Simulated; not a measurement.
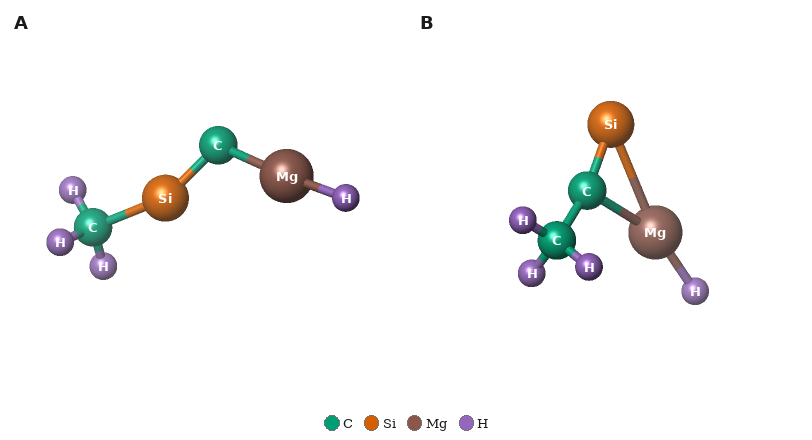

2 stationary structures of one formula. Geometries: PBE0-D4/def2-TZVP. Electronic energies: RHF-CCSD(T) (frozen core)/def2-TZVPP, without zero-point energy. No frequency run is at hand to confirm each as a minimum. Each is one conformer, not always the lowest.

> Rank them by energy, lowest first.

B is lowest (Cs); A lies 138.2 kJ/mol above it (Cs).

Give E(B) − E(A) in kJ/mol at these levels too: RHF-CCSD(T) (frozen core)/def2-TZVPP; B3LYP-D4/def2-TZVPP; PBE-D4/def2-TZVPP; ωB97M-V/def2-TZVPP; PBE0-D4/def2-TZVPP; r2SCAN-D4/def2-TZVPP; PBE0-D4/def2-TZVP.

| level | E(B) − E(A) (kJ/mol) |
| --- | --- |
| RHF-CCSD(T) (frozen core)/def2-TZVPP | −138.2 |
| B3LYP-D4/def2-TZVPP | −148.9 |
| PBE-D4/def2-TZVPP | −145.2 |
| ωB97M-V/def2-TZVPP | −160.3 |
| PBE0-D4/def2-TZVPP | −156.4 |
| r2SCAN-D4/def2-TZVPP | −143.1 |
| PBE0-D4/def2-TZVP | −156.9 |

Run times: 14 timed runs behind this (inputs of 8 atoms) took 3.9 to 85 s of wall time each (median 6.3 s), on 2 threads of Intel Xeon Platinum 8175M. The hosts were shared, so the times are rough. The program was a development build.
